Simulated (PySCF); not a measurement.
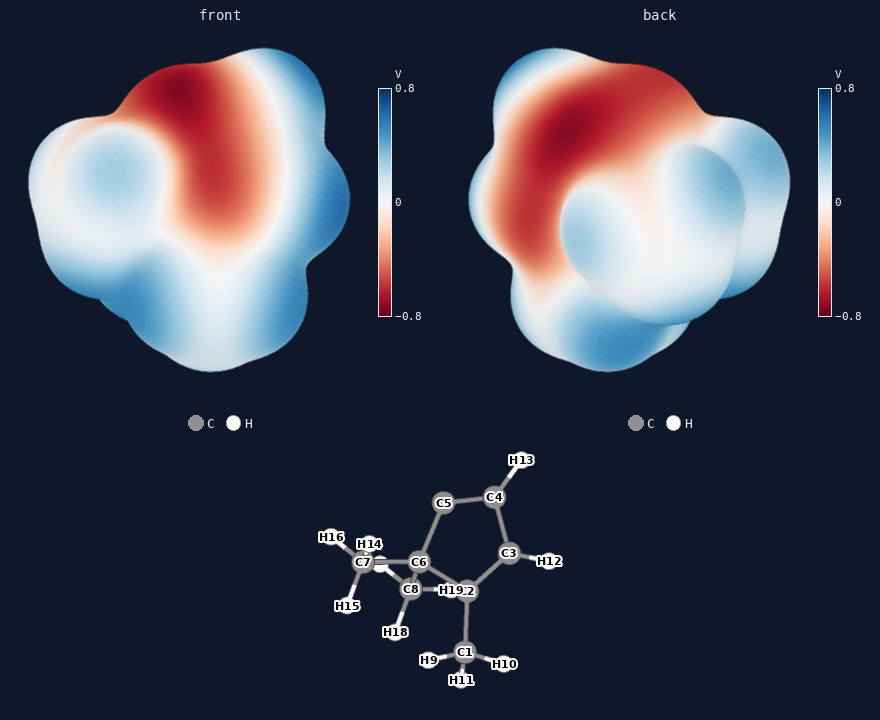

*C₈H₁₁ (SMILES CC1=CC=[C]C1(C)C) (doublet). The molecular electrostatic potential painted on the density surface at 0.001 e/bohr³, seen from the front and from behind; red is negative and blue positive. The bare structure is drawn below in the same view.*

Geometry: GFN2-xTB.

Method: PySCF 2.14.0, density-fitted response routines, UKS B3LYP, pcH-1 on C H, non-relativistic, mean-field spin-orbit, GIAO.

```xyz
19

C     1.9667   -0.3947    0.0591
C     0.7485    0.4449   -0.0693
C     0.6783    1.7679   -0.2762
C    -0.7226    2.1994   -0.3349
C    -1.4617    1.1184   -0.1582
C    -0.6645   -0.1303    0.0256
C    -0.9262   -0.7706    1.3900
C    -0.9387   -1.1332   -1.0974
H     1.9968   -0.8849    1.0324
H     2.8567    0.2214   -0.0477
H     1.9862   -1.1707   -0.7065
H     1.5053    2.4484   -0.3880
H    -1.0320    3.2149   -0.4911
H    -0.7026   -0.0652    2.1869
H    -0.3056   -1.6549    1.5161
H    -1.9700   -1.0650    1.4677
H    -1.9829   -1.4363   -1.0783
H    -0.3174   -2.0176   -0.9736
H    -0.7240   -0.6829   -2.0639
```

### Describe the electrostatic potential map.

The most negative region (about −0.7 V) lies over C4 and C5, the most positive (about +0.6 V) over H12 and H13.

Run time: the PySCF run behind this (19 atoms in its input) took 94 s on one thread of Arm Neoverse V1, with a peak memory of 0.97 GiB. The host was shared with other jobs.
